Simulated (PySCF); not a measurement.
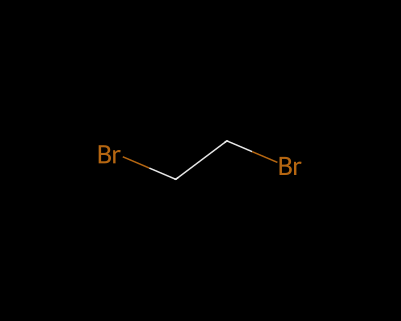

The picture comes from a calculation with PySCF.

2D structure.

### Write the SMILES.

BrCCBr

### What is the molecular formula?

C2H4Br2.

The PBE0-D3(BJ)/def2-SVP geometry optimisation behind this (8 atoms in its input) took 29 s on one thread (processor not recorded).
